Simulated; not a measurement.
# Ca on Zr(0001): change of the work function, part 2 of 4

Aim: the work function of Zr(0001) at several coverages of Ca (fcc site), and the dipole that each adsorbate carries.

Plane-wave DFT, PBE, built-in PAW.

So far, work function, upper face (eV): step 2 (the clean slab) 4.17.

## 3. Adsorbate added, k-mesh 4×4×1, coverage 0.111 ML

System of this step: Ca/Zr(0001). The cell holds 37 atoms: 36 Zr and 1 Ca. Its edges and angles: a = 9.690 Å, b = 9.690 Å, c = 28.782 Å, α = 90.0°, β = 90.0°, γ = 60.0°. Vacuum lies along c.

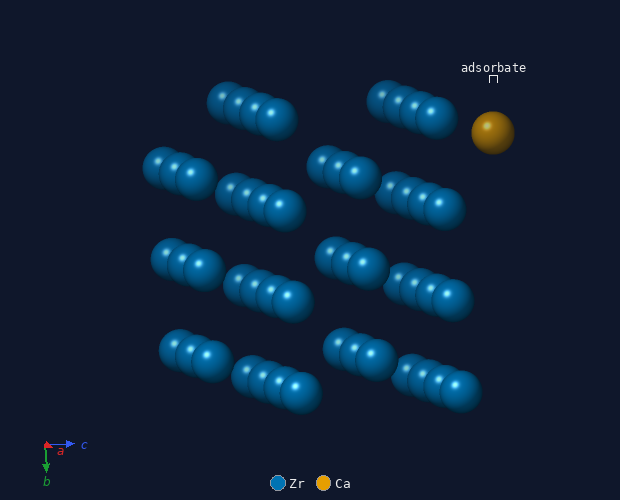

The cell of this step (zirconium blue, calcium orange). Some periodic images of atoms are drawn too.

The clean slab as it ended is repeated in the plane and the adsorbate is set on one face; the cell's size fixes the coverage, and the k-mesh shrinks with it to keep the sampling density about even. Adsorbate and upper layers relax, since the dipole depends on the height.

The input, input.yaml:

```yaml
crystal:
  lattice:
    - [9.69, 0.0, 0.0]
    - [4.845, 8.3917861626, 0.0]
    - [0.0, 0.0, 28.781832517]
  atoms:
    - { symbol: Zr, position: [0.2222222222, 0.2222222222, 0.3126972542] }
    - { symbol: Zr, position: [0.0, 0.0, 0.4020833278] }
    - { symbol: Zr, position: [0.2222222222, 0.2222222222, 0.4949288406] }
    - { symbol: Zr, position: [0.0, 0.0, 0.579692564] }
    - { symbol: Zr, position: [0.2222222222, 0.5555555556, 0.3126972542] }
    - { symbol: Zr, position: [0.0, 0.3333333333, 0.4020833278] }
    - { symbol: Zr, position: [0.2222222222, 0.5555555556, 0.4949288406] }
    - { symbol: Zr, position: [0.0, 0.3333333333, 0.579692564] }
    - { symbol: Zr, position: [0.2222222222, 0.8888888889, 0.3126972542] }
    - { symbol: Zr, position: [0.0, 0.6666666667, 0.4020833278] }
    - { symbol: Zr, position: [0.2222222222, 0.8888888889, 0.4949288406] }
    - { symbol: Zr, position: [0.0, 0.6666666667, 0.579692564] }
    - { symbol: Zr, position: [0.5555555556, 0.2222222222, 0.3126972542] }
    - { symbol: Zr, position: [0.3333333333, 0.0, 0.4020833278] }
    - { symbol: Zr, position: [0.5555555556, 0.2222222222, 0.4949288406] }
    - { symbol: Zr, position: [0.3333333333, 0.0, 0.579692564] }
    - { symbol: Zr, position: [0.5555555556, 0.5555555556, 0.3126972542] }
    - { symbol: Zr, position: [0.3333333333, 0.3333333333, 0.4020833278] }
    - { symbol: Zr, position: [0.5555555556, 0.5555555556, 0.4949288406] }
    - { symbol: Zr, position: [0.3333333333, 0.3333333333, 0.579692564] }
    - { symbol: Zr, position: [0.5555555556, 0.8888888889, 0.3126972542] }
    - { symbol: Zr, position: [0.3333333333, 0.6666666667, 0.4020833278] }
    - { symbol: Zr, position: [0.5555555556, 0.8888888889, 0.4949288406] }
    - { symbol: Zr, position: [0.3333333333, 0.6666666667, 0.579692564] }
    - { symbol: Zr, position: [0.8888888889, 0.2222222222, 0.3126972542] }
    - { symbol: Zr, position: [0.6666666667, 0.0, 0.4020833278] }
    - { symbol: Zr, position: [0.8888888889, 0.2222222222, 0.4949288406] }
    - { symbol: Zr, position: [0.6666666667, 0.0, 0.579692564] }
    - { symbol: Zr, position: [0.8888888889, 0.5555555556, 0.3126972542] }
    - { symbol: Zr, position: [0.6666666667, 0.3333333333, 0.4020833278] }
    - { symbol: Zr, position: [0.8888888889, 0.5555555556, 0.4949288406] }
    - { symbol: Zr, position: [0.6666666667, 0.3333333333, 0.579692564] }
    - { symbol: Zr, position: [0.8888888889, 0.8888888889, 0.3126972542] }
    - { symbol: Zr, position: [0.6666666667, 0.6666666667, 0.4020833278] }
    - { symbol: Zr, position: [0.8888888889, 0.8888888889, 0.4949288406] }
    - { symbol: Zr, position: [0.6666666667, 0.6666666667, 0.579692564] }
    - { symbol: Ca, position: [0.1111111111, 0.1111111111, 0.6873027458] }
kpoints:
  mp_grid: { grid: [4, 4, 1] }
hamiltonian:
  xc: pbe
scf:
  occupations: { method: fermi_dirac, width: 0.1 }
  convergence: { dr2_threshold: 1.0e-08 }
efield:
  axis: 3
  dipole_correction: true
  ramp_position: 0.97
  ramp_width: 0.06
relax:
  f_tol: 0.02
  max_steps: 60
  constraints:
    - { sites: [0, 1, 4, 5, 8, 9, 12, 13, 16, 17, 20, 21, 24, 25, 28, 29, 32, 33] }
output:
  write_potential: true
  write_density: true
  volumetric_format: npy
```

On the command line:

```
> dft run input.yaml --threads 4 --pin off --max-ram 16384MiB --backend cpu --events-out ev --progress --plain --runs-dir out
```

Numbers of over 12 decimals in the logs are rounded to 6 here.

The program printed:

```text
[...]
Crystal: 37 atoms, lattice volume = 2340.435 Å³
Basis set: ecut = 420 eV, 45757 PW (Γ), exchange–correlation on 144×144×400 points (8 copies of the dense FFT grid, shifted against one another)
Bands: 266, of which v1, the nominal top of the filled ones, is band 221 counted from 1 (220 counted from 0)
Symmetry: 6 space group operations
[...]
k-points: 4 of 16 (time reversal used)
[...]
SCF iter   1: F=—  HF=-152419.575001 eV  |F-HF|=—  |Δ(HF+E_count)|=         —  Δρ=4.10e-3  dr2=3.69e0  ethr=1.77e-3  p=0.586 e·Å  D=4.53e-2 V/Å  ΔV_dip=-1.30 eV  dr2_dipole=1.01e0  V_vac-E_F(+/−)=2.82/4.13 eV  ⟨swp⟩=10.2  Hψ=5534  notcnv=0
[...]
SCF iter  10: F=-152419.485028 eV  HF=-152419.485028 eV  |F-HF|=4.16e-9  |Δ(HF+E_count)|=   5.51e-8  Δρ=2.49e-7  dr2=3.40e-9  ethr=2.26e-12  p=0.633 e·Å  D=4.89e-2 V/Å  ΔV_dip=-1.41 eV  dr2_dipole=1.94e-11  V_vac-E_F(+/−)=2.78/4.18 eV  ⟨swp⟩=17.0  Hψ=11361  notcnv=0
SCF 1 converged in 10 iterations: F = -152419.485028 eV  dr2 = 3.40e-9
[...]
relax step   1: F+E_penalty+E_count = -152419.48502811 eV  Δ(F+E_penalty+E_count) = +0.000e0 eV  max|allowed force component| = 8.469e-1 eV/Å  Δτ_max = 0.0000 Å  (10 SCF iters, accepted)
[...]
SCF iter   1: F=—  HF=-152419.749927 eV  |F-HF|=—  |Δ(HF+E_count)|=         —  Δρ=2.78e-3  dr2=1.17e0  ethr=2.10e-4  p=0.633 e·Å  D=4.89e-2 V/Å  ΔV_dip=-1.41 eV  dr2_dipole=1.05e-1  V_vac-E_F(+/−)=2.78/4.19 eV  ⟨swp⟩=2.5  Hψ=3433  notcnv=0
[...]
eigensolver tolerance schedule calibrated: the retry pair's looser diagonalisation under-reported the residual by θ = 0.21 (0.18/decade); ethr = c·dr2/N_el runs at the constant in force after the calibration composes with the one it found (an armed cap, an earlier calibration), c = 3.2e-2
[...]
SCF iter   2: F=—  HF=-152419.672705 eV  |F-HF|=—  |Δ(HF+E_count)|=   7.72e-2  Δρ=1.27e-3  dr2=1.81e-1  ethr=8.54e-5  p=0.617 e·Å  D=4.77e-2 V/Å  ΔV_dip=-1.37 eV  dr2_dipole=7.96e-4  V_vac-E_F(+/−)=2.82/4.19 eV  ⟨swp⟩=3.2  Hψ=1996  notcnv=0
[...]
SCF iter  10: F=-152419.657313 eV  HF=-152419.657313 eV  |F-HF|=7.57e-10  |Δ(HF+E_count)|=   1.74e-8  Δρ=1.80e-7  dr2=1.68e-9  ethr=1.00e-12  p=0.605 e·Å  D=4.68e-2 V/Å  ΔV_dip=-1.35 eV  dr2_dipole=1.75e-11  V_vac-E_F(+/−)=2.84/4.19 eV  ⟨swp⟩=10.8  Hψ=6900  notcnv=0
SCF 2 converged in 10 iterations: F = -152419.657313 eV  dr2 = 1.68e-9
relax step   2: F+E_penalty+E_count = -152419.65731335 eV  Δ(F+E_penalty+E_count) = -1.723e-1 eV  max|allowed force component| = 6.037e-1 eV/Å  Δτ_max = 0.1941 Å  (10 SCF iters, accepted)
SCF iter   1: F=—  HF=-152419.767319 eV  |F-HF|=—  |Δ(HF+E_count)|=         —  Δρ=1.95e-3  dr2=1.39e0  ethr=1.01e-3  p=0.605 e·Å  D=4.68e-2 V/Å  ΔV_dip=-1.35 eV  dr2_dipole=4.65e-1  V_vac-E_F(+/−)=2.85/4.20 eV  ⟨swp⟩=7.2  Hψ=2409  notcnv=0
[...]
SCF iter   9: F=-152419.726786 eV  HF=-152419.726786 eV  |F-HF|=5.85e-9  |Δ(HF+E_count)|=   4.27e-8  Δρ=2.57e-7  dr2=3.27e-9  ethr=2.26e-12  p=0.557 e·Å  D=4.30e-2 V/Å  ΔV_dip=-1.24 eV  dr2_dipole=2.29e-10  V_vac-E_F(+/−)=2.95/4.19 eV  ⟨swp⟩=15.0  Hψ=9759  notcnv=0
SCF 3 converged in 9 iterations: F = -152419.726786 eV  dr2 = 3.27e-9
relax step   3: F+E_penalty+E_count = -152419.72678639 eV  Δ(F+E_penalty+E_count) = -6.947e-2 eV  max|allowed force component| = 1.291e-1 eV/Å  Δτ_max = 0.1975 Å  (9 SCF iters, accepted)
[...]
relax step   4: F+E_penalty+E_count = -152419.73256098 eV  Δ(F+E_penalty+E_count) = -5.775e-3 eV  max|allowed force component| = 3.958e-2 eV/Å  Δτ_max = 0.0363 Å  (9 SCF iters, accepted)
SCF iter   1: F=—  HF=-152419.735961 eV  |F-HF|=—  |Δ(HF+E_count)|=         —  Δρ=1.88e-4  dr2=6.91e-3  ethr=3.45e-5  p=0.563 e·Å  D=4.35e-2 V/Å  ΔV_dip=-1.25 eV  dr2_dipole=2.41e-4  V_vac-E_F(+/−)=2.93/4.19 eV  ⟨swp⟩=2.0  Hψ=1542  notcnv=0
[...]
SCF iter   7: F=-152419.733605 eV  HF=-152419.733605 eV  |F-HF|=5.09e-9  |Δ(HF+E_count)|=   2.67e-8  Δρ=2.86e-7  dr2=5.14e-9  ethr=2.26e-12  p=0.564 e·Å  D=4.36e-2 V/Å  ΔV_dip=-1.26 eV  dr2_dipole=2.25e-12  V_vac-E_F(+/−)=2.93/4.19 eV  ⟨swp⟩=12.5  Hψ=8281  notcnv=0
SCF 5 converged in 7 iterations: F = -152419.733605 eV  dr2 = 5.14e-9
[...]
relax step   5: F+E_penalty+E_count = -152419.73360456 eV  Δ(F+E_penalty+E_count) = -1.044e-3 eV  max|allowed force component| = 1.847e-2 eV/Å  Δτ_max = 0.0081 Å  (7 SCF iters, accepted)
NSCF: frozen V_eff on 4 k-points
[...]
WARN: The output density's exchange-correlation potential varies sharply where the density is thin. Do not read a vacuum level from v_tot or v_xc, or from such a field of the output density. On a cell that repeats whose density bears no net charge and no dipole along the vacuum's axis use v_es (v_loc + v_h of the components); under efield.dipole_correction with no amplitude use v_es + v_field, which holds any externa [...]
SCF converged after 7 iterations
Free energy (F): -152419.733605 eV
[...]
Internal energy: -152417.760778 eV  (E = F + TS)
E sigma→0 (E₀):  -152418.747191 eV
Entropy (-TS):   -1.972827 eV (-53.320 meV/atom)
Fermi energy:    2.958042 eV
Dipole field:    D = 0.043633 V/Å  (p = 0.564357 e·Å, saw-weighted, corrected)
Work function:   Φ+ = 2.9316 eV   Φ− = 4.1875 eV
[...]
--- Forces (eV/Å), atoms counted from 1 ---
  atom   1  Zr    -0.01709072    -0.00986733     0.41686479
  atom   2  Zr    -0.00824177    -0.00475839    -0.51907419
  atom   3  Zr    -0.00239117    -0.00138054    -0.00399456
  atom   4  Zr    -0.00086980    -0.00050218     0.00871109
  atom   5  Zr    -0.01352305     0.00780754     0.45939292
  atom   6  Zr     0.00000000     0.00951678    -0.51907419
  atom   7  Zr    -0.00181317     0.00104683     0.00620513
  atom   8  Zr     0.00000000     0.00100436     0.00871109
  atom   9  Zr     0.00000000     0.01973467     0.41686479
  atom  10  Zr     0.05127273    -0.02960232    -0.39110904
  atom  11  Zr    -0.00000000     0.00276108    -0.00399456
  atom  12  Zr    -0.00864362     0.00499039     0.00283907
  atom  13  Zr     0.00000000    -0.01561507     0.45939292
  atom  14  Zr     0.00824177    -0.00475839    -0.51907419
  atom  15  Zr     0.00000000    -0.00209367     0.00620513
  atom  16  Zr     0.00086980    -0.00050218     0.00871109
  atom  17  Zr     0.01352305     0.00780754     0.45939292
  atom  18  Zr     0.04024441     0.02323512    -0.40860454
  atom  19  Zr     0.00181317     0.00104683     0.00620513
  atom  20  Zr    -0.01599942    -0.00923727    -0.00463408
  atom  21  Zr    -0.00713145     0.00411735     0.43696579
  atom  22  Zr    -0.00000000    -0.04647024    -0.40860454
  atom  23  Zr    -0.00115146     0.00066480    -0.00229310
  atom  24  Zr    -0.00000000     0.01847454    -0.00463408
  atom  25  Zr     0.01709072    -0.00986733     0.41686479
  atom  26  Zr    -0.00000000     0.05920465    -0.39110904
  atom  27  Zr     0.00239117    -0.00138054    -0.00399456
  atom  28  Zr     0.00000000    -0.00998079     0.00283907
  atom  29  Zr    -0.00000000    -0.00823469     0.43696579
  atom  30  Zr    -0.04024441     0.02323512    -0.40860454
  atom  31  Zr    -0.00000000    -0.00132959    -0.00229310
  atom  32  Zr     0.01599942    -0.00923727    -0.00463408
  atom  33  Zr     0.00713145     0.00411735     0.43696579
  atom  34  Zr    -0.05127273    -0.02960232    -0.39110904
  atom  35  Zr     0.00115146     0.00066480    -0.00229310
  atom  36  Zr     0.00864362     0.00499039     0.00283907
  atom  37  Ca    -0.00000000    -0.00000000    -0.00382498
  max |Σ_I F_I| component: 1.72e-5 eV/Å
--- Band table (eV) ---
  k-point 0: bands = [... 217 lower, 3.0081, 3.0417, 3.0417, 3.0629, 3.0882, 3.0882, 3.0888, 3.0891, ... 41 higher]
  k-point 1: bands = [... 217 lower, 2.8564, 2.8639, 2.8971, 2.9180, 2.9446, 2.9925, 3.1017, 3.1086, ... 41 higher]
  k-point 2: bands = [... 217 lower, 2.8434, 2.8497, 2.9405, 2.9697, 2.9937, 2.9952, 3.0078, 3.0212, ... 41 higher]
  k-point 3: bands = [... 217 lower, 2.8044, 2.8873, 2.8914, 2.9124, 2.9380, 2.9568, 2.9867, 3.0081, ... 41 higher]
--- Relaxed structure (5 steps of the walk, 5 accepted, 0 SCFs on fresh bases) ---
  F+E_penalty+E_count = -152419.73360456 eV   max|allowed force component| = 1.847e-2 eV/Å
  atoms:
    - { symbol: Zr, position: [0.222222, 0.222222, 0.3126972542] }
    - { symbol: Zr, position: [1.1111101403313758e-11, 1.1111101403313757e-11, 0.4020833278] }
    - { symbol: Zr, position: [0.223830, 0.223830, 0.492890] }
    - { symbol: Zr, position: [0.000859682, 0.000859682, 0.576799] }
    - { symbol: Zr, position: [0.222222, 0.555556, 0.3126972542] }
    - { symbol: Zr, position: [1.1111112030448567e-11, 0.333333, 0.4020833278] }
    - { symbol: Zr, position: [0.221274, 0.556029, 0.496894] }
    - { symbol: Zr, position: [0.000859682, 0.331614, 0.576799] }
    - { symbol: Zr, position: [0.222222, 0.888889, 0.3126972542] }
    - { symbol: Zr, position: [-2.2222279572048365e-11, 0.666667, 0.4020833278] }
    - { symbol: Zr, position: [0.223830, 0.885673, 0.492890] }
    - { symbol: Zr, position: [-0.00182789, 0.667581, 0.582099] }
    - { symbol: Zr, position: [0.555556, 0.222222, 0.3126972542] }
    - { symbol: Zr, position: [0.333333, 1.1111101403313757e-11, 0.4020833278] }
    - { symbol: Zr, position: [0.556029, 0.221274, 0.496894] }
    - { symbol: Zr, position: [0.331614, 0.000859682, 0.576799] }
    - { symbol: Zr, position: [0.555556, 0.555556, 0.3126972542] }
    - { symbol: Zr, position: [0.333333, 0.333333, 0.4020833278] }
    - { symbol: Zr, position: [0.556029, 0.556029, 0.496894] }
    - { symbol: Zr, position: [0.330303, 0.330303, 0.582354] }
    - { symbol: Zr, position: [0.555556, 0.888889, 0.3126972542] }
    - { symbol: Zr, position: [0.333333, 0.666667, 0.4020833278] }
    - { symbol: Zr, position: [0.560503, 0.886415, 0.494016] }
    - { symbol: Zr, position: [0.330303, 0.672728, 0.582354] }
    - { symbol: Zr, position: [0.888889, 0.222222, 0.3126972542] }
    - { symbol: Zr, position: [0.666667, -2.222223468803194e-11, 0.4020833278] }
    - { symbol: Zr, position: [0.885673, 0.223830, 0.492890] }
    - { symbol: Zr, position: [0.667581, -0.00182789, 0.582099] }
    - { symbol: Zr, position: [0.888889, 0.555556, 0.3126972542] }
    - { symbol: Zr, position: [0.666667, 0.333333, 0.4020833278] }
    - { symbol: Zr, position: [0.886415, 0.560503, 0.494016] }
    - { symbol: Zr, position: [0.672728, 0.330303, 0.582354] }
    - { symbol: Zr, position: [0.888889, 0.888889, 0.3126972542] }
    - { symbol: Zr, position: [0.666667, 0.666667, 0.4020833278] }
    - { symbol: Zr, position: [0.886415, 0.886415, 0.494016] }
    - { symbol: Zr, position: [0.667581, 0.667581, 0.582099] }
    - { symbol: Ca, position: [0.111111, 0.111111, 0.673352] }
```

Run time: 10 min. Hardware: 4 threads of Arm Neoverse V2, shared host; peak memory 10 GiB; 30 min of CPU time.

Relaxation path:

```csv
step,energy less that of the first step (eV),largest force component (eV/Å)
1,0.0000,0.8469
2,-0.1723,0.6037
3,-0.2418,0.1291
4,-0.2475,0.0396
5,-0.2486,0.0185
```

Forces are held to the 6 operations that the run works with; a distortion that breaks them can't arise in this run.

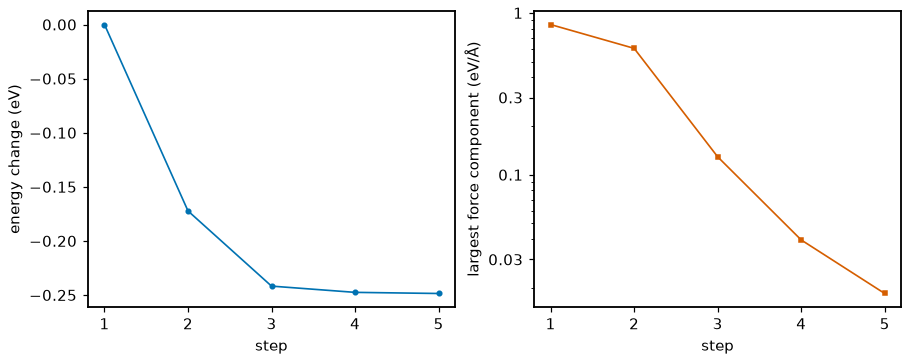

Energy and largest force along the relaxation.

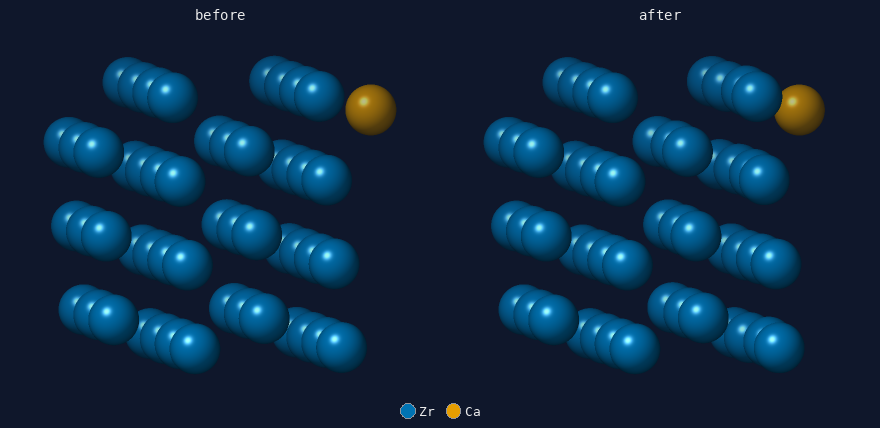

Before and after, at one scale.

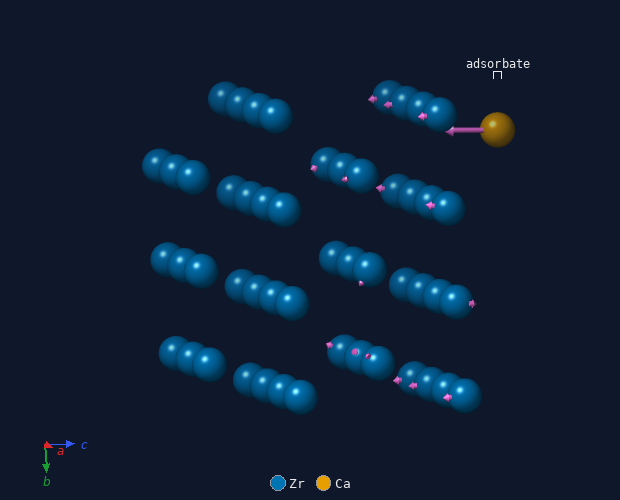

Displacements in the relaxation, exaggerated; the longest in the cell stands for 0.40 Å. Some periodic images of atoms are drawn too.

The atoms that moved most (Å):

```csv
atom,dx,dy,dz,length
Ca37,0.000,0.000,-0.402,0.402
Zr20,-0.044,-0.025,0.077,0.092
Zr24,0.000,0.051,0.077,0.092
Zr32,0.044,-0.025,0.077,0.092
Zr16,-0.012,0.007,-0.083,0.085
Zr8,0.000,-0.014,-0.083,0.085
Zr4,0.012,0.007,-0.083,0.085
Zr12,-0.013,0.008,0.069,0.071
```

Final coordinates:

```cif
data_structure
_symmetry_space_group_name_H-M 'P 1'
_symmetry_Int_Tables_number 1
_cell_length_a 9.6900
_cell_length_b 9.6900
_cell_length_c 28.7818
_cell_angle_alpha 90.000
_cell_angle_beta 90.000
_cell_angle_gamma 60.000
_cell_volume 2340.44
loop_
_atom_site_label
_atom_site_type_symbol
_atom_site_fract_x
_atom_site_fract_y
_atom_site_fract_z
_atom_site_occupancy
Zr1 Zr 0.22222 0.22222 0.31270 1
Zr2 Zr 0.00000 0.00000 0.40208 1
Zr3 Zr 0.22383 0.22383 0.49289 1
Zr4 Zr 0.00086 0.00086 0.57680 1
Zr5 Zr 0.22222 0.55556 0.31270 1
Zr6 Zr 0.00000 0.33333 0.40208 1
Zr7 Zr 0.22127 0.55603 0.49689 1
Zr8 Zr 0.00086 0.33161 0.57680 1
Zr9 Zr 0.22222 0.88889 0.31270 1
Zr10 Zr 0.00000 0.66667 0.40208 1
Zr11 Zr 0.22383 0.88567 0.49289 1
Zr12 Zr 0.99817 0.66758 0.58210 1
Zr13 Zr 0.55556 0.22222 0.31270 1
Zr14 Zr 0.33333 0.00000 0.40208 1
Zr15 Zr 0.55603 0.22127 0.49689 1
Zr16 Zr 0.33161 0.00086 0.57680 1
Zr17 Zr 0.55556 0.55556 0.31270 1
Zr18 Zr 0.33333 0.33333 0.40208 1
Zr19 Zr 0.55603 0.55603 0.49689 1
Zr20 Zr 0.33030 0.33030 0.58235 1
Zr21 Zr 0.55556 0.88889 0.31270 1
Zr22 Zr 0.33333 0.66667 0.40208 1
Zr23 Zr 0.56050 0.88642 0.49402 1
Zr24 Zr 0.33030 0.67273 0.58235 1
Zr25 Zr 0.88889 0.22222 0.31270 1
Zr26 Zr 0.66667 0.00000 0.40208 1
Zr27 Zr 0.88567 0.22383 0.49289 1
Zr28 Zr 0.66758 0.99817 0.58210 1
Zr29 Zr 0.88889 0.55556 0.31270 1
Zr30 Zr 0.66667 0.33333 0.40208 1
Zr31 Zr 0.88642 0.56050 0.49402 1
Zr32 Zr 0.67273 0.33030 0.58235 1
Zr33 Zr 0.88889 0.88889 0.31270 1
Zr34 Zr 0.66667 0.66667 0.40208 1
Zr35 Zr 0.88642 0.88642 0.49402 1
Zr36 Zr 0.66758 0.66758 0.58210 1
Ca37 Ca 0.11111 0.11111 0.67335 1
```

This step gave:

* energy at zero smearing: -152418.7472 eV
* work function, upper face: 2.932 eV
* work function, lower face: 4.187 eV
* dipole along the normal: 0.5644 e·Å
* step between the vacuum levels: -1.256 eV

Running mean over 2.573 Å of the planar mean; the ramp of the sawtooth is left out. The electron's electrostatic potential energy less the Fermi level by z:

```csv
z (Å),electron's electrostatic potential energy less the Fermi level (eV)
5.0,4.16
7.5,-0.994
10.0,-8.32
12.5,-7.83
15.0,-8.87
17.5,-6.53
20.0,2.22
22.5,2.92
25.0,2.93
```

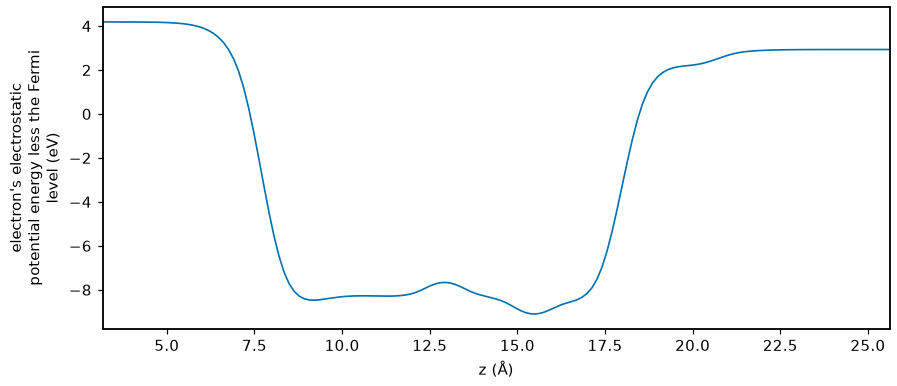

Electron's electrostatic potential energy less the Fermi level against z.

The relaxation took 5 steps and lowered the energy by 0.25 eV; the largest force on the free atoms ends at 0.018 eV/Å.

The covered face has 2.93 eV, -1.23 eV against the clean one; the bare back face has moved by +0.01 eV, a measure of how thin the slab is.

(Part 2 of 4 ends here.)

[Logs are printed without paths, hosts, clocks, repeated set-up lines and the standing remarks that a program may print on its own settings, such as how far it seeks lower states.]

[Hosts, paths, dates, database ids (printed as entryN), source tags and the programs' standing remarks are cut or masked in the printed files.]

[Maps of the electrostatic potential energy from the program leave out the sawtooth potential of an applied field or a dipole correction, so their vacuum need not be flat; planar profiles and work functions include it.]
